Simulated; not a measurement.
## Run report: SiC, GW calculation

System: SiC (2 atoms in the cell).
Method: DFT, LDA, plane waves, PAW, no spin polarisation.

The structure was built on a prototype by a generator. The geometry comes from this level: r2SCAN. It belongs to a series of runs on one base structure; here: G0W0 settings. Figures and captions count atoms from 1; the log counts them from 0 in places.

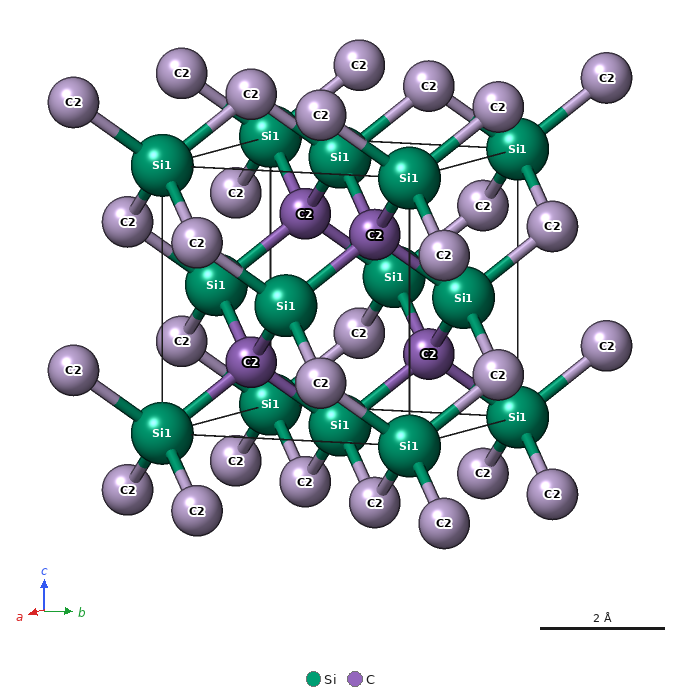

*The structure (ball-and-stick view of the cell 4 times as large as that of the calculation, set on its symmetry axes, seen slightly off an axis; neighbours outside the cell are drawn fainter; atoms are numbered from 1 in the order of the input). An atom can appear more than once, as a periodic image.*

Summary:

```csv
quantity,value
outcome,converged
space group (tolerance 0.01 Å),F-43m (216)
electrons treated,8
free energy,−852.0680 eV
Fermi energy,9.319 eV
gap on the k-point mesh,1.26 eV
quasiparticle gap on the mesh,2.01 eV
hardware,"4 threads of Arm Neoverse N1, 112 GiB of memory available, shared host"
wall time,0.9 s (CPU time 2.2 s)
peak memory,0.26 GiB
```

Settings chosen away from the usual ones: G0W0 settings. The GW levels are not extrapolated in basis or mesh.

The input:
```yaml
crystal:
  lattice:
    - [0.0, 2.1780523476, 2.1780523476]
    - [2.1780523476, 0.0, 2.1780523476]
    - [2.1780523476, 2.1780523476, 0.0]
  atoms:
    - { symbol: Si, position: [0.0, 0.0, 0.0] }
    - { symbol: C, position: [0.25, 0.25, 0.25] }
kpoints:
  mp_grid: { grid: [4, 4, 4] }
hamiltonian:
  xc: lda
scf:
  occupations: { method: fixed }
gw:
  n_empty_bands: 40
  ecut_chi: 60
  qp_bands: [v1, c1]
  qp_kpoints: band_edges
  screening: { model: contour_deformation }
  q_mesh: [2, 2, 2]
```

Launch command:
```bash
dft run input.yaml --threads 4 --pin off --max-ram 3686MiB --backend cpu --events-out ev --progress --plain --runs-dir out
```

What the program printed:
```
Engine: dft, aarch64-unknown-linux-gnu
Pseudopotentials: kind: paw
Pseudopotential: Si, paw, valence charge 4, recommended cutoff 420 eV (normal), Si.paw
Pseudopotential: C, paw, valence charge 4, recommended cutoff 420 eV (normal), C.paw
Functional definition: SPW92
  exchange = slater_x
  correlation = pw_c
Crystal: 2 atoms, lattice volume = 20.665 Å³
Basis set: ecut = 420 eV, 411 PW (Γ)
Bands: 8, of which v1, the nominal top of the filled ones, is band 4 counted from 1 (3 counted from 0)
Symmetry: 24 space group operations
Space group: F-43m (ITA 216), of the structure as read, at distance tolerance 2.7e-5 Å
k-points: 8 of 64 (time reversal used)
Non-local potential: Si, projectors of the file, l = 0: 2, l = 1: 2, l = 2: 2
Non-local potential: C, projectors of the file, l = 0: 2, l = 1: 2, l = 2: 1
PAW form: soft (Blöchl's): semilocal exchange-correlation on the pseudo side does not see the compensation charge
PAW frozen core: Si, regenerated for the run's functional, and the local potential with it (the file was generated under x = pbe(κ = 0.804, μ = 0.2195149727645171), c = pbe(β = 0.06672455060314922))
PAW frozen core: C, regenerated for the run's functional, and the local potential with it (the file was generated under x = pbe(κ = 0.804, μ = 0.2195149727645171), c = pbe(β = 0.06672455060314922))
PAW one-centre angular grid: Si, 110 points (default); XC on 64 Gauss nodes
PAW one-centre angular grid: C, 110 points (default); XC on 64 Gauss nodes
Initial density: superposition of atomic densities (neutral atoms: chi_scale 0, normalization atom), corrected by the library's trained network
Initial wavefunctions: pseudopotential atomic-orbital guess
Functional: x = slater, c = lda
SCF iter   1: F=—  HF=-852.069467 eV  |F-HF|=—  |Δ(HF+E_count)|=         —  Δρ=5.50e-3  dr2=4.13e-3  ethr=1.77e-3  ⟨swp⟩=4.6  Hψ=454  notcnv=0  defer=11
preconditioner: auto → none  [insulator: Δε(μ)=1.241 eV  Ē_g=13.823 eV  n_scr=0 (ndim 8)  ℏωp=23.1 eV  f_vac=0.000  ε∞_Penn≈3.8]
SCF iter   2: F=—  HF=-852.068220 eV  |F-HF|=—  |Δ(HF+E_count)|=   1.25e-3  Δρ=2.70e-3  dr2=6.31e-4  ethr=5.16e-5  ⟨swp⟩=2.0  Hψ=148  notcnv=0  defer=12
SCF iter   3: F=—  HF=-852.068039 eV  |F-HF|=—  |Δ(HF+E_count)|=   1.81e-4  Δρ=9.71e-4  dr2=9.09e-5  ethr=7.89e-6  ⟨swp⟩=2.2  Hψ=104  notcnv=0  defer=12
SCF iter   4: F=—  HF=-852.068016 eV  |F-HF|=—  |Δ(HF+E_count)|=   2.34e-5  Δρ=1.03e-4  dr2=1.43e-6  ethr=1.14e-6  ⟨swp⟩=1.9  Hψ=85  notcnv=0
iter 5 did not close the SCF: its close was put off for the readings that it lacked (scf_convergence_deferred on its scf_iter line)
SCF iter   5: F=-852.068016 eV  HF=-852.068016 eV  |F-HF|=6.24e-8  |Δ(HF+E_count)|=   1.63e-7  Δρ=1.81e-5  dr2=8.26e-8  ethr=1.79e-8  ⟨swp⟩=2.4  Hψ=96  notcnv=0
SCF iter   6: F=-852.068016 eV  HF=-852.068016 eV  |F-HF|=1.78e-9  |Δ(HF+E_count)|=   2.51e-8  Δρ=3.46e-6  dr2=2.75e-9  ethr=1.03e-9  ⟨swp⟩=3.0  Hψ=307  notcnv=0
SCF 1 converged in 6 iterations: F = -852.068016 eV  dr2 = 2.75e-9
  greatest PAW one-centre occupation: 0.632 electrons in one spin orbital (limit 2), on the C atom at site 1 (counted from 0), in its partial waves of l = 0
NSCF: frozen V_eff on 8 k-points
G₀W₀ screening: q 1/3
G₀W₀ screening: q 2/3
G₀W₀ screening: q 3/3
G₀W₀ self-energy: k 1/5
G₀W₀ self-energy: k 2/5
G₀W₀ self-energy: k 3/5
G₀W₀ self-energy: k 4/5
G₀W₀ self-energy: k 5/5
NSCF: frozen V_eff on 1 k-points
SCF converged after 6 iterations
Free energy (F): -852.068016 eV
Harris-Foulkes:  -852.068016 eV  (|F-HF|=1.78e-9)
Internal energy: -852.068016 eV  (E = F + TS)
E sigma→0 (E₀):  -852.068016 eV
Fermi energy:    9.318850 eV
--- Per-component energies (eV) ---
  E_band       = 27.584460
  E_kinetic    = 136.360918
  E_local      = -106.750753  (includes V_loc(G=0)·N_el)
  E_nonlocal   = 53.782514
  E_hartree    = 32.097978
  E_xc         = -104.726642
  E_vxc        = -109.405710  (∫ρ·V_xc dr)
  E_paw        = -578.071522  (= ΣΔE_a)
  E_vpaw       = -10.598012  (= ΣTr[D̂ρ^β])
  E_aug_tail   = 0.000015  (compensation charges beyond the density's cutoff)
  E_ewald      = -284.907687
  E_core_change = 0.147163  (= ΣΔE_core)
  E_smearing   = -0.000000  (= −TS)
  E_closure    = 0.000000  (closes the sum)
  Σ components = -852.068016   (vs F -852.068016, Δ=0.00e0)
--- Band table (eV; the first three rows and the last of 8) ---
  k-point 0: bands = ["-6.0396", "9.3188", "9.3188", "9.3188", "15.5840", "16.4742", "16.4742", "16.4742"]
  k-point 1: bands = ["-4.8349", "5.0250", "8.7058", "8.7058", "15.2279", "17.0804", "17.0804", "18.5560"]
  k-point 2: bands = ["-2.4038", "0.7197", "8.2562", "8.2562", "14.6773", "16.4092", "16.4092", "19.2078"]
  k-point 7: bands = ["-0.6633", "2.2489", "4.2684", "4.5705", "14.4284", "18.6427", "18.6451", "18.9009"]
--- G₀W₀: contour deformation, 6 samples at zero and on the imaginary axis and 2 off it, 8 q-points, 40 empty bands' worth ---
  eigenvalues of the whole cell's RPA ε∞ on this k-mesh (on a slab, of 1 + 4πα/V) = 9.4078, 9.4078, 9.4078; static W/v taken at q = 0 is 0.106295
  bands read: the sum over 44 bands ends inside a degenerate multiplet in 3 slots, whose members it reads at an even weight; the widest, k=1: bands 44 to 45 (counted from 1) at 1/2 each
  gw.qp_kpoints: band_edges: 5 of 8 stored k-points solved, in 1 pass; an edge of the gap read off the rows below is read off those points alone
    valence top: of the k-points left out ik 5 came nearest to being solved in a further pass, in band 4 (counted from 1, as in the quasiparticle table): it holds the edge there only if its correction is more favourable than any solved in that band by at least 1.180 eV; those differ by 0.214 eV
    conduction bottom: of the k-points left out ik 3 came nearest to being solved in a further pass, in band 5 (counted from 1, as in the quasiparticle table): it holds the edge there only if its correction is more favourable than any solved in that band by at least 2.664 eV; those differ by 0.412 eV
    ik  band        ε_KS         Σx   Σc(E_QP)       V_xc       Z   E_QP_lin       E_QP  E_QP is
     0     4      9.3188   -19.9859     3.8875   -15.9309  0.7784     9.1511     9.1514  root
     0     5     15.5840    -8.6977    -6.1007   -15.5786  0.7686    16.3700    16.3643  root
     1     4      8.7058   -19.8015     3.8261   -15.8237  0.7791     8.5540     8.5543  root
     1     5     15.2279    -7.8265    -5.8458   -14.6704  0.7845    16.2370    16.2260  root
     2     4      8.2562   -20.0385     3.9852   -15.8169  0.7750     8.0193     8.0199  root
     2     5     14.6773    -8.2677    -5.6548   -14.8106  0.7866    15.5732    15.5653  root
     4     4      6.9884   -19.5369     3.9902   -15.2531  0.7731     6.6940     6.6948  root
     4     5     12.9266    -6.2172    -5.3455   -12.2592  0.7977    13.6275    13.6231  root
     6     4      6.1047   -19.5329     4.1555   -15.0117  0.7647     5.7374     5.7390  root
     6     5     10.5796    -5.8665    -5.1950   -11.6479  0.7979    11.1688    11.1660  root
```

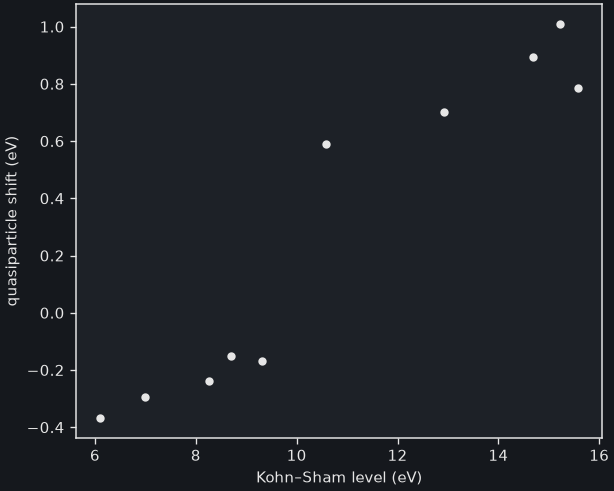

*Quasiparticle corrections (linearised) against the Kohn–Sham levels, for the bands and k-points computed.*

On this mesh the gap goes from 1.26 to 2.01 eV.

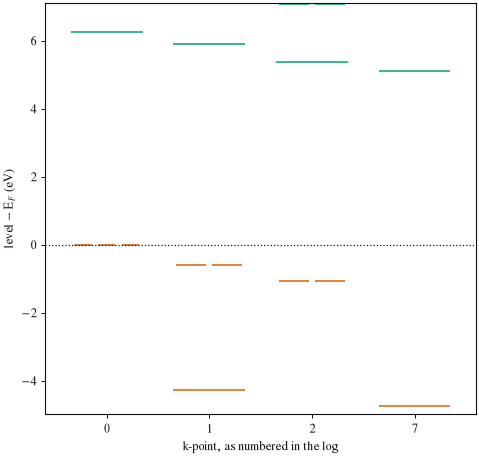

*Kohn–Sham levels near the Fermi level (dotted) at the few k-points that the log prints; levels within 0.02 eV of each other stand side by side.*

Among these points the highest filled and lowest empty levels are 5.11 eV apart; the gap on the full mesh, 1.26 eV, has an edge at a point that isn't printed.
